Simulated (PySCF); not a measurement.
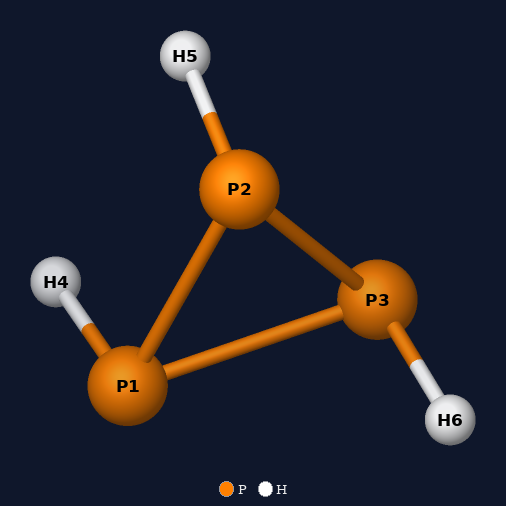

Computed geometry: PBE0-D3(BJ)/def2-SVP optimisation. No frequency run is at hand to confirm it as a minimum. Method: B3LYP/pcJ-1 indirect spin-spin coupling, non-relativistic, gas phase (PySCF 2.14.0). Isotopes: 1H, 31P.

Give the spin–spin coupling constants of these pairs, with the number of bonds between them: P1/P3, P1/H4, P1/P2, P2/H5, P2/P3, P1/H6, P1/H5, P2/H4, P2/H6, P3/H4, P3/H5, H4/H6, H4/H5, H5/H6.

| pair | bonds apart | J (Hz) |
| --- | --- | --- |
| P1, P3 | 1 | −132.1 |
| P1, H4 | 1 | 97.4 |
| P1, P2 | 1 | −204.3 |
| P2, H5 | 1 | 97.1 |
| P2, P3 | 1 | −131.8 |
| P1, H6 | 2 | 22.9 |
| P1, H5 | 2 | 12.9 |
| P2, H4 | 2 | 13.0 |
| P2, H6 | 2 | 22.9 |
| P3, H4 | 2 | 21.1 |
| P3, H5 | 2 | 21.1 |
| H4, H6 | 3 | 16.0 |
| H4, H5 | 3 | 15.3 |
| H5, H6 | 3 | 16.1 |

Time and hardware: the B3LYP/pcJ-1 indirect spin-spin coupling run behind this (6 atoms in its input) took 9.4 s on one thread (processor not recorded).
